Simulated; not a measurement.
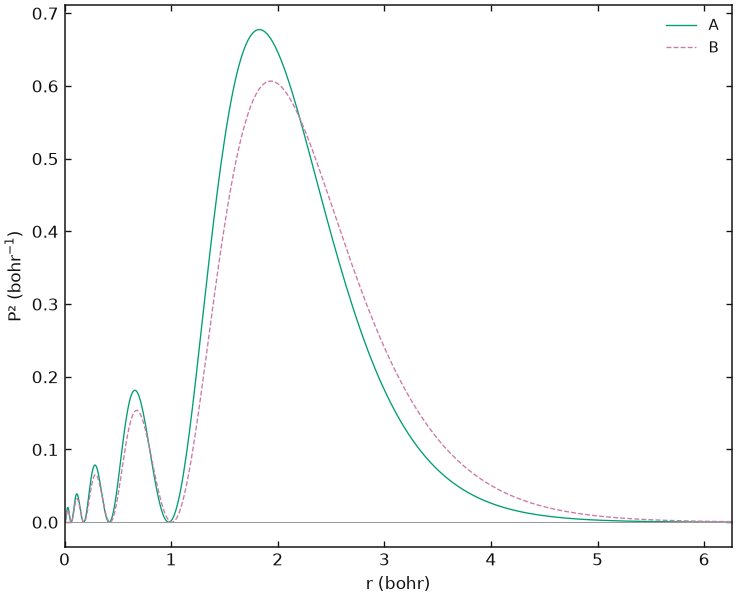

Two nuclei with the same 86 electrons, [Rn], were computed: Fr⁺; Ra²⁺. All numbers are computed, not measured: scalar-relativistic Kohn-Sham, PBE, spin-unpolarised, spherical densities, finite nucleus (the in-house radial solver).

The plot shows P² of the 6p orbital in both runs (large components where relativistic).

### Assign A and B.

A is Ra²⁺ (⟨r⟩ = 2.06 bohr, eigenvalue −28.7 eV); B is Fr⁺ (⟨r⟩ = 2.24 bohr, eigenvalue −17.4 eV). The larger nuclear charge pulls the orbital in.

Run times: of two timed runs behind this, the shorter took 5.7 s of wall time and the longer 6.2 s, on one thread (processor not recorded).
